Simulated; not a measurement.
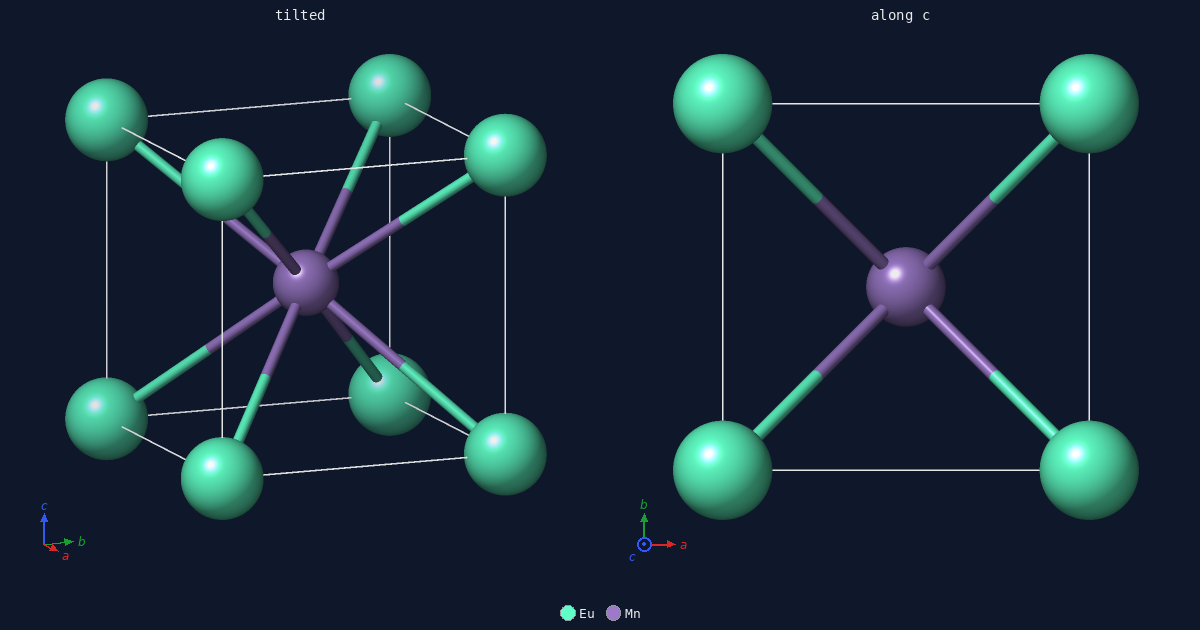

A ball-and-stick rendering, viewed slightly off an axis and along the c axis. The conventional unit cell is drawn as a box. Cell: a = 3.52 Å, b = 3.52 Å, c = 3.52 Å, α = 90.00°, β = 90.00°, γ = 90.00°.

It derives from a structure type filled with these elements by a generator (whether the compound takes this form wasn't checked). The cell was then strained or its atoms displaced on purpose. An electronic-structure calculation with the program was run on it.

Explain the picture.

The solid is EuMn. The atoms follow space group P4mm (No. 99); the Bravais lattice is primitive tetragonal. Content of the cell: 1 Eu, 1 Mn (Z = 1). The neighbours of Eu are eight Mn in a cubic arrangement at about 3.0 to 3.1 Å. Each Mn has eight Eu in a cubic arrangement at about 3.0 to 3.1 Å. The bonds build a three-dimensional framework.

The calculation used DFT PBEsol, scalar-relativistic, plane waves, PAW, with a basis cut at 420 eV, 8×8×8 k-mesh, Gaussian smearing of 0.05 eV, collinear spins.

Which atoms carry magnetic moments in this run, and how do they order?

The state reached is ferrimagnetic. Sizes: Eu 6.7 μB and Mn 3.5 μB; net moment 3.6 μB in the run's cell of 2 atoms.

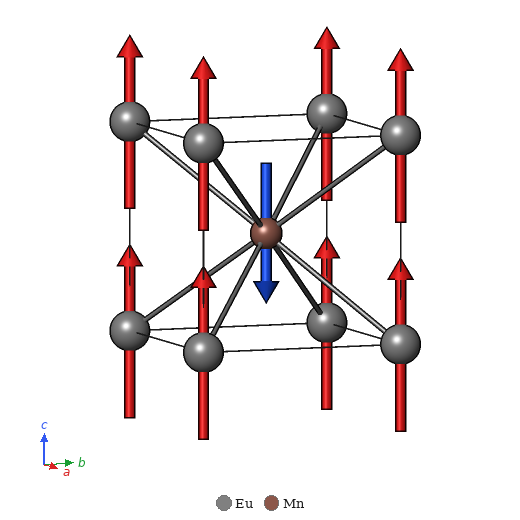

Site moments above 0.25 μB as arrows, small induced ones on non-metal atoms left out (red along the largest or up, blue against, purple across). The run's cell of 2 atoms is drawn, so axes and origin can differ from the first picture.

Is it a metal or an insulator at this level of theory?

A metal: bands cross the Fermi level.

Does this geometry sit at a stationary point of the energy?

No. The largest force is 0.16 eV/Å, on Eu and Mn. The pressure is 0.0 GPa, close to zero.

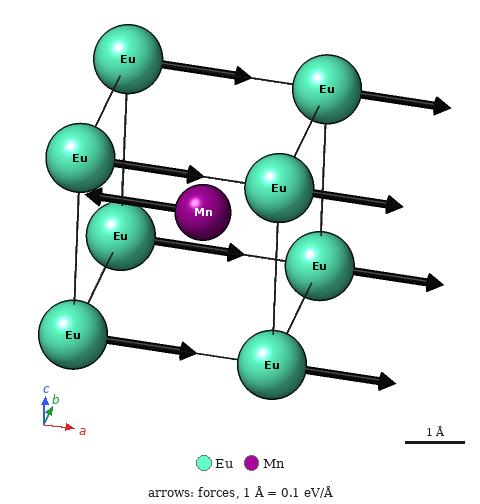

The forces as arrows. The run's cell of 2 atoms is drawn, so axes and origin can differ from the first picture.

Run time: the PBEsol single point behind this (2 atoms in its input) took 8.6 s on 4 threads (processor not recorded). The program was a development build.
